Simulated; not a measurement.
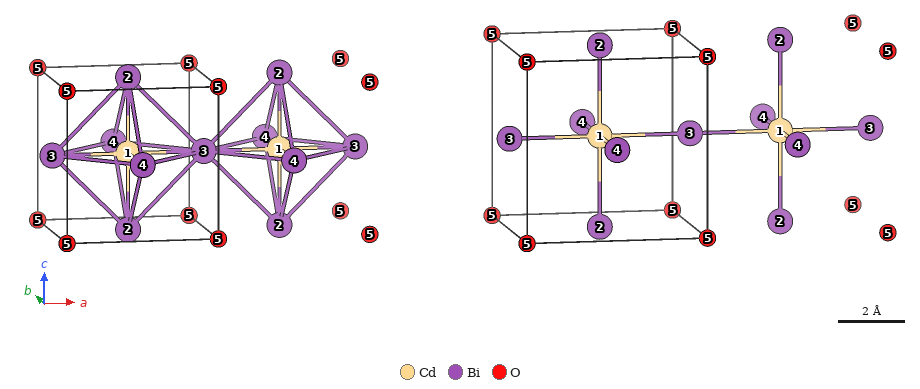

Two geometries of crystalline CdBi$_{3}$O (a generated structure, set up in Pm-3m) (coarse preliminary run), drawn at one scale. One is the start of a relaxation, the other its converged end. A ball-and-stick model of the cell of the calculation, repeated 2 × 1 × 1 with one cell outlined, seen slightly off an axis.

The calculation used DFT PBE, scalar-relativistic, plane waves, PAW. Set-up: plane-wave cutoff 420 eV; k-point mesh 4 × 4 × 4; occupations gaussian; smearing width 0.1 eV; no spin polarisation; cell and atoms relaxed; force threshold 0.04 eV/Å; at most 70 steps.

Which geometry has the lower energy?

The right one is the relaxed one. After 6 accepted moves (8 points after the start) the energy has fallen by 1645 meV per atom. All forces vanish by symmetry, so only the cell relaxes. Pressure: 59.68 GPa at the start and 0.24 GPa at the end. At 2 points the geometry stayed and the basis and grid were re-selected for the new cell (energy shift of 88.0 meV per atom at most each time). The atoms keep their places relative to the cell (all moves are under 0.005 Å). Cell: a = b = c 4.715 → 5.620 Å (+19.2 %). Volume +69.3 %. Near-neighbour distances that change, for instance: Bi2–Bi3 3.334 → 3.974 Å, Cd1–Bi2 2.358 → 2.810 Å. The space group stays Pm-3m (No. 221). The run took 52 s on 1 thread of Intel(R) Xeon(R) Processor @ 2.70GHz (shared host), peak memory 0.47 GiB.
